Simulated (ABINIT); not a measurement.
# KSnCl3 (Pm-3m): zone-centre phonons

Which modes does KSnCl3 (Pm-3m) have at the zone centre?

Program: ABINIT 10.8.3. Level of theory: DFT PBEsol, scalar-relativistic, plane waves, PseudoDojo norm-conserving pseudopotentials. Results are calculated unless marked as measured.

The structure was built from a prototype and need not be the compound's stable phase.

## 1. Set-up

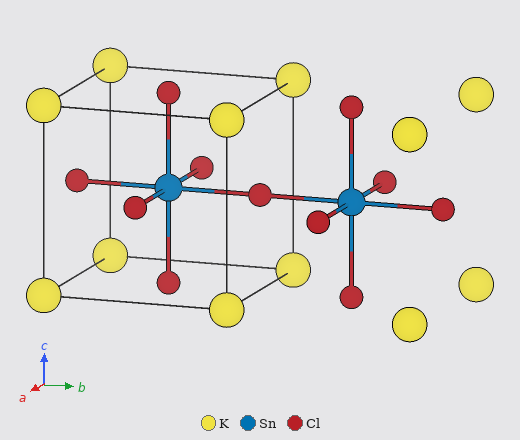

The starting structure, seen slightly off an axis (potassium yellow, tin blue, chlorine red). 1×2×1 cells are drawn. Some periodic images of atoms are drawn too.

## 2. A probe with smearing

A first run with smearing and empty bands tells whether the crystal has a gap, which decides between fixed occupations and smearing later on.

Input file probe.abi:

```
# ground state
tolvrs 1.0d-08
prtden 1
prtwf 1

# basis, mesh and filling
ecut 33.0
ngkpt 4 4 4
nshiftk 1
shiftk 0.0 0.0 0.0
istwfk *1
occopt 7
tsmear 0.005
nband 31
nstep 100
diemac 9.0
prtebands 0
prtgsr 0
useylm 1

# cell and atoms
acell 10.04502819 10.04502819 10.04502819
rprim 
    1.0 0.0 0.0
    0.0 1.0 0.0
    0.0 0.0 1.0
ntypat 3
znucl 19 50 17
natom 5
typat 1 2 3 3 3
xred 
    0.0 0.0 0.0
    0.5 0.5 0.5
    0.5 0.5 0.0
    0.5 0.0 0.5
    0.0 0.5 0.5
pp_dirpath "./pseudo"
pseudos "K.upf, Sn.upf, Cl.upf"
```

Started as:

```
$ OMP_NUM_THREADS=1 mpirun -n 4 abinit probe.abi > probe.log
```

Numbers of over 12 decimals in the logs are rounded to 6 here.

probe.abo, the main output file:

```text
[banners, grids, parts of the stress and lines that vanish by symmetry left out]
- input  file    -> probe.abi
- output file    -> probe.abo
- root for input  files -> probei
[...]
Symmetries : space group Pm -3 m (#221); Bravais cP (primitive cubic)
[...]
mpw =        9228          nfft =      157464          nkpt =          10
[...]
== DATASET  1 ==================================================================
[...]
cutoff_energies: {ecut:  33.0, pawecutdg:  -1.0, }
[...]
ETOT  1  -157.66339996260    -1.577E+02 2.452E-01 1.600E+02
 ETOT  2  -157.93156542471    -2.682E-01 3.831E-03 3.604E+01
 ETOT  3  -157.93963778059    -8.072E-03 2.892E-03 3.557E+00
 ETOT  4  -157.93974921023    -1.114E-04 1.350E-03 2.044E-01
 ETOT  5  -157.93976145959    -1.225E-05 9.647E-04 5.514E-02
[...]
ETOT  9  -157.93976478329    -9.208E-10 6.287E-04 6.135E-07
 ETOT 10  -157.93976478335    -6.150E-11 4.424E-04 6.075E-09
 At SCF step   10       vres2   =  6.08E-09 < tolvrs=  1.00E-08 =>converged.
[...]
sigma(1 1)= -1.00231884E-04  sigma(3 2)=  0.00000000E+00
  sigma(2 2)= -1.00231884E-04  sigma(3 1)=  0.00000000E+00
  sigma(3 3)= -1.00231884E-04  sigma(2 1)=  0.00000000E+00
[...]
convergence: {deltae: -6.150E-11, res2:  6.075E-09, residm:  4.424E-04, diffor: null, }
etotal    :  -1.57939765E+02
[...]
sigma(1 1)= -1.00231884E-04  sigma(3 2)=  0.00000000E+00
  sigma(2 2)= -1.00231884E-04  sigma(3 1)=  0.00000000E+00
  sigma(3 3)= -1.00231884E-04  sigma(2 1)=  0.00000000E+00
[...]
- sigma(1 1)= -2.94892383E+00  sigma(3 2)=  0.00000000E+00
- sigma(2 2)= -2.94892383E+00  sigma(3 1)=  0.00000000E+00
- sigma(3 3)= -2.94892383E+00  sigma(2 1)=  0.00000000E+00
[...]
fcart     -0.0000000000E+00 -0.0000000000E+00 -0.0000000000E+00
           strten     -1.0023188374E-04 -1.0023188374E-04 -1.0023188374E-04
================================================================================

[key lines of the parts left out:]
pressure_GPa:   2.9489E+00
```

Elapsed: 46 s, on 4 MPI ranks of Arm Neoverse V1, shared host.

This step gave:

```
volume per atom   : 30.04 Å³
pressure          : 2.949 GPa
gap on the k-mesh : 0 eV
```

No gap opens on this mesh, so smearing is kept; the printed pressure holds the stress of the finite basis too.

## 3. Rough relaxation

The typed start is rough, so a first relaxation with smearing and loose thresholds takes it towards rest cheaply.

Input file prerelax.abi:

```
# relaxation
ionmov 2
optcell 2
dilatmx 1.15
chkdilatmx 0
ntime 40
tolmxf 3.0d-04
tolvrs 1.0d-10
prtwf 0
prtden 0
chksymtnons 0

# basis, mesh and filling
ecut 33.0
ecutsm 3.0
ngkpt 4 4 4
nshiftk 1
shiftk 0.0 0.0 0.0
istwfk *1
occopt 7
tsmear 0.005
nband 31
nstep 100
diemac 1000000.0
prtebands 0
prtgsr 0
useylm 1

# cell and atoms
acell 10.04502819 10.04502819 10.04502819
rprim 
    1.0 0.0 0.0
    0.0 1.0 0.0
    0.0 0.0 1.0
ntypat 3
znucl 19 50 17
natom 5
typat 1 2 3 3 3
xred 
    0.0 0.0 0.0
    0.5 0.5 0.5
    0.5 0.5 0.0
    0.5 0.0 0.5
    0.0 0.5 0.5
pp_dirpath "./pseudo"
pseudos "K.upf, Sn.upf, Cl.upf"
```

Started as:

```
$ OMP_NUM_THREADS=1 mpirun -n 4 abinit prerelax.abi > prerelax.log
```

prerelax.abo, the main output file:

```text
[banners, grids, parts of the stress and lines that vanish by symmetry left out]
- input  file    -> prerelax.abi
- output file    -> prerelax.abo
- root for input  files -> prerelaxi
[...]
Symmetries : space group Pm -3 m (#221); Bravais cP (primitive cubic)
[...]
mpw =       14012          nfft =      216000          nkpt =          10
[...]
== DATASET  1 ==================================================================
[...]
cutoff_energies: {ecut:  33.0, pawecutdg:  -1.0, }
[...]
ETOT  1  -157.65309589328    -1.577E+02 2.403E-01 2.111E+02
 ETOT  2  -157.93310114968    -2.800E-01 9.434E-03 3.720E+01
 ETOT  3  -157.93907689594    -5.976E-03 2.770E-03 5.960E+00
 ETOT  4  -157.93918454425    -1.076E-04 2.488E-03 6.872E-01
 ETOT  5  -157.93919704487    -1.250E-05 2.182E-03 2.058E-01
[...]
At SCF step   12       vres2   =  8.02E-11 < tolvrs=  1.00E-10 =>converged.
[...]
ETOT 12  -157.94456797389    -1.648E-12 8.841E-09 1.827E-11
 At SCF step   12       vres2   =  1.83E-11 < tolvrs=  1.00E-10 =>converged.
[...]
sigma(1 1)= -4.65357540E-07  sigma(3 2)=  0.00000000E+00
  sigma(2 2)= -4.65357540E-07  sigma(3 1)=  0.00000000E+00
  sigma(3 3)= -4.65357540E-07  sigma(2 1)=  0.00000000E+00
[...]
convergence: {deltae: -1.648E-12, res2:  1.827E-11, residm:  8.841E-09, diffor: null, }
etotal    :  -1.57944568E+02
[...]
At Broyd/MD step   4, gradients are converged :
[...]
sigma(1 1)= -4.65357540E-07  sigma(3 2)=  0.00000000E+00
  sigma(2 2)= -4.65357540E-07  sigma(3 1)=  0.00000000E+00
  sigma(3 3)= -4.65357540E-07  sigma(2 1)=  0.00000000E+00
[...]
- sigma(1 1)= -1.36912915E-02  sigma(3 2)=  0.00000000E+00
- sigma(2 2)= -1.36912915E-02  sigma(3 1)=  0.00000000E+00
- sigma(3 3)= -1.36912915E-02  sigma(2 1)=  0.00000000E+00
[...]
fcart     -0.0000000000E+00 -0.0000000000E+00 -0.0000000000E+00
           strten     -4.6535753960E-07 -4.6535753960E-07 -4.6535753960E-07
================================================================================

[key lines of the parts left out:]
pressure_GPa:   1.3691E-02
Total energy (etotal) [Ha]= -1.57944567973888E+02
```

The job ended after 4.7 min (4 MPI ranks).

Step by step:

| step | energy less that of the first step (eV) | largest force (eV/Å) | volume (Å³) |
| --- | --- | --- | --- |
| 1 | 0.0000 | 0.0000 | 150.20 |
| 2 | -0.0258 | 0.0000 | 151.62 |
| 3 | -0.1448 | 0.0000 | 164.87 |
| 4 | -0.1460 | 0.0000 | 166.34 |

| conventional cell, symmetrised | before | after | change |
| --- | --- | --- | --- |
| a (Å) | 5.316 | 5.500 | +3.5 % |
| b (Å) | 5.316 | 5.500 | +3.5 % |
| c (Å) | 5.316 | 5.500 | +3.5 % |
| volume (Å³/atom) | 30.04 | 33.27 | +10.7 % |

This step gave:

```
volume per atom   : 33.27 Å³
pressure          : 0.01369 GPa
gap on the k-mesh : 0.5570 eV
```

The volume changes by +10.7 % in this run and stands +10.7 % from the first cell.

## 4. Relaxation

The harmonic expansion needs vanishing forces, and a free crystal bears no stress, so cell and atoms are brought to rest. Stress is more sensitive to the basis than forces are: the last 3 Ha under the cutoff are smoothed with ecutsm, and the cutoff is raised above that of the later runs.

Input file relax.abi:

```
# relaxation
ionmov 2
optcell 2
dilatmx 1.08
ntime 40
tolmxf 1.0d-05
tolvrs 1.0d-14
prtwf 0
prtden 0
chksymtnons 0

# basis, mesh and filling
ecut 41.0
ecutsm 3.0
ngkpt 4 4 4
nshiftk 1
shiftk 0.0 0.0 0.0
istwfk *1
occopt 7
tsmear 0.01
nband 31
nstep 100
diemac 1000000.0
prtebands 0
prtgsr 0
useylm 1

# cell and atoms
acell 10.39269524 10.39269524 10.39269524
rprim 
    1.0 0.0 0.0
    0.0 1.0 0.0
    0.0 0.0 1.0
ntypat 3
znucl 19 50 17
natom 5
typat 1 2 3 3 3
xred 
    0.0 0.0 0.0
    0.5 0.5 0.5
    0.5 0.5 0.0
    0.5 0.0 0.5
    0.0 0.5 0.5
pp_dirpath "./pseudo"
pseudos "K.upf, Sn.upf, Cl.upf"
```

Started as:

```
$ OMP_NUM_THREADS=1 mpirun -n 4 abinit relax.abi > relax.log
```

relax.abo, the main output file:

```text
[banners, grids, parts of the stress and lines that vanish by symmetry left out]
- input  file    -> relax.abi
- output file    -> relax.abo
- root for input  files -> relaxi
[...]
Symmetries : space group Pm -3 m (#221); Bravais cP (primitive cubic)
[...]
mpw =       17784          nfft =      373248          nkpt =          10
[...]
== DATASET  1 ==================================================================
[...]
cutoff_energies: {ecut:  41.0, pawecutdg:  -1.0, }
[...]
ETOT  1  -157.37653091216    -1.574E+02 2.965E-01 5.589E+02
 ETOT  2  -157.93279571212    -5.563E-01 7.710E-03 1.328E+02
 ETOT  3  -157.94518883111    -1.239E-02 2.081E-03 1.790E+01
 ETOT  4  -157.94535872376    -1.699E-04 2.367E-03 2.046E+00
 ETOT  5  -157.94537237117    -1.365E-05 1.001E-03 6.821E-01
[...]
At SCF step   16       vres2   =  6.42E-15 < tolvrs=  1.00E-14 =>converged.
[...]
sigma(1 1)=  2.33509209E-07  sigma(3 2)=  0.00000000E+00
  sigma(2 2)=  2.33509209E-07  sigma(3 1)=  0.00000000E+00
  sigma(3 3)=  2.33509209E-07  sigma(2 1)=  0.00000000E+00
[...]
convergence: {deltae:  3.268E-12, res2:  6.422E-15, residm:  1.441E-04, diffor: null, }
etotal    :  -1.57945380E+02
[...]
ETOT  1  -157.94537978855    -1.579E+02 1.276E-04 2.858E-04
[...]
At SCF step   11       vres2   =  4.24E-15 < tolvrs=  1.00E-14 =>converged.
[...]
sigma(1 1)=  2.15646012E-07  sigma(3 2)=  0.00000000E+00
  sigma(2 2)=  2.15646012E-07  sigma(3 1)=  0.00000000E+00
  sigma(3 3)=  2.15646012E-07  sigma(2 1)=  0.00000000E+00
[...]
convergence: {deltae:  2.274E-13, res2:  4.241E-15, residm:  2.468E-05, diffor: null, }
etotal    :  -1.57945380E+02
[...]
ETOT  1  -157.94537845245    -1.579E+02 1.679E-05 4.163E-02
[...]
ETOT 12  -157.94537982869    -1.526E-11 1.536E-06 3.347E-14
 ETOT 13  -157.94537982867     1.580E-11 1.171E-06 3.271E-15
 At SCF step   13       vres2   =  3.27E-15 < tolvrs=  1.00E-14 =>converged.
[...]
sigma(1 1)= -4.77200788E-11  sigma(3 2)=  0.00000000E+00
  sigma(2 2)= -4.77200779E-11  sigma(3 1)=  0.00000000E+00
  sigma(3 3)= -4.77200757E-11  sigma(2 1)=  0.00000000E+00
[...]
convergence: {deltae:  1.580E-11, res2:  3.271E-15, residm:  1.171E-06, diffor: null, }
etotal    :  -1.57945380E+02
[...]
At Broyd/MD step   3, gradients are converged :
[...]
sigma(1 1)= -4.77200788E-11  sigma(3 2)=  0.00000000E+00
  sigma(2 2)= -4.77200779E-11  sigma(3 1)=  0.00000000E+00
  sigma(3 3)= -4.77200757E-11  sigma(2 1)=  0.00000000E+00
[...]
- sigma(1 1)= -1.40397319E-06  sigma(3 2)=  0.00000000E+00
- sigma(2 2)= -1.40397316E-06  sigma(3 1)=  0.00000000E+00
- sigma(3 3)= -1.40397310E-06  sigma(2 1)=  0.00000000E+00
[...]
fcart     -0.0000000000E+00 -0.0000000000E+00 -0.0000000000E+00
           strten     -4.7720078757E-11 -4.7720077889E-11 -4.7720075721E-11
================================================================================

[key lines of the parts left out:]
pressure_GPa:   1.4040E-06
Total energy (etotal) [Ha]= -1.57945379828670E+02
```

It took 5.2 min on 4 MPI ranks.

Little changed from the start: no atom moved by 0.005 Å and no cell edge by 0.1 %.

Numbers from this step:

```
volume per atom   : 33.26 Å³
pressure          : 1.40e-6 GPa
gap on the k-mesh : 0.5559 eV
```

The volume changes by -0.0 % in this run and stands +10.7 % from the first cell.

## 5. Self-consistent run for the response

The response is built on these wavefunctions, so the potential is converged far more tightly than an energy would need. Smearing stays on, as the first look found no gap above 0.3 eV.

Input file gs.abi:

```
# ground state
tolvrs 1.0d-16
prtden 1
prtwf 1

# basis, mesh and filling
ecut 33.0
ngkpt 4 4 4
nshiftk 1
shiftk 0.0 0.0 0.0
istwfk *1
occopt 7
tsmear 0.01
nband 31
nstep 100
diemac 1000000.0
prtebands 0
prtgsr 0
useylm 1

# cell and atoms
acell 10.39174378 10.39174378 10.39174378
rprim 
    1.0 0.0 0.0
    0.0 1.0 0.0
    0.0 0.0 1.0
ntypat 3
znucl 19 50 17
natom 5
typat 1 2 3 3 3
xred 
    0.0 0.0 0.0
    0.5 0.5 0.5
    0.5 0.5 0.0
    0.5 0.0 0.5
    0.0 0.5 0.5
pp_dirpath "./pseudo"
pseudos "K.upf, Sn.upf, Cl.upf"
```

Started as:

```
$ OMP_NUM_THREADS=1 mpirun -n 4 abinit gs.abi > gs.log
```

gs.abo, the main output file:

```text
[banners, grids, parts of the stress and lines that vanish by symmetry left out]
- input  file    -> gs.abi
- output file    -> gs.abo
- root for input  files -> gsi
[...]
Symmetries : space group Pm -3 m (#221); Bravais cP (primitive cubic)
[...]
mpw =       10192          nfft =      157464          nkpt =          10
[...]
== DATASET  1 ==================================================================
[...]
cutoff_energies: {ecut:  33.0, pawecutdg:  -1.0, }
[...]
ETOT  1  -157.41964755998    -1.574E+02 3.270E-01 2.129E+02
 ETOT  2  -157.93730122289    -5.177E-01 1.608E-02 4.157E+01
 ETOT  3  -157.94495703308    -7.656E-03 2.959E-03 7.318E+00
 ETOT  4  -157.94513178552    -1.748E-04 4.709E-03 7.551E-01
 ETOT  5  -157.94514352793    -1.174E-05 1.013E-03 2.864E-01
[...]
ETOT 17  -157.94515064331    -3.951E-12 4.449E-05 6.051E-16
 ETOT 18  -157.94515064331    -6.310E-12 5.379E-05 4.848E-17
 At SCF step   18       vres2   =  4.85E-17 < tolvrs=  1.00E-16 =>converged.
[...]
sigma(1 1)=  4.13876175E-06  sigma(3 2)=  0.00000000E+00
  sigma(2 2)=  4.13876175E-06  sigma(3 1)=  0.00000000E+00
  sigma(3 3)=  4.13876175E-06  sigma(2 1)=  0.00000000E+00
[...]
convergence: {deltae: -6.310E-12, res2:  4.848E-17, residm:  5.379E-05, diffor: null, }
etotal    :  -1.57945151E+02
[...]
sigma(1 1)=  4.13876175E-06  sigma(3 2)=  0.00000000E+00
  sigma(2 2)=  4.13876175E-06  sigma(3 1)=  0.00000000E+00
  sigma(3 3)=  4.13876175E-06  sigma(2 1)=  0.00000000E+00
[...]
- sigma(1 1)=  1.21766575E-01  sigma(3 2)=  0.00000000E+00
- sigma(2 2)=  1.21766575E-01  sigma(3 1)=  0.00000000E+00
- sigma(3 3)=  1.21766575E-01  sigma(2 1)=  0.00000000E+00
[...]
fcart     -0.0000000000E+00 -0.0000000000E+00 -0.0000000000E+00
           strten      4.1387617521E-06  4.1387617521E-06  4.1387617521E-06
================================================================================

[key lines of the parts left out:]
pressure_GPa:  -1.2177E-01
```

Run time: 72 s. Hardware: 4 MPI ranks.

Numbers from this step:

```
pressure : -0.1218 GPa
```

The cell stands at -0.12 GPa: the relaxation ran with a smoothed and higher cutoff, and the difference is a stress of the finite basis.

[end of part 1 of 4]

[Host names and launcher messages were left out of these logs when they were recorded.]

[Logs are printed without paths, hosts, clocks, repeated set-up lines and the standing remarks that a program may print on its own settings, such as how far it seeks lower states.]

[Hosts, paths, dates, database ids (printed as entryN), source tags and the programs' standing remarks are cut or masked in the printed files.]
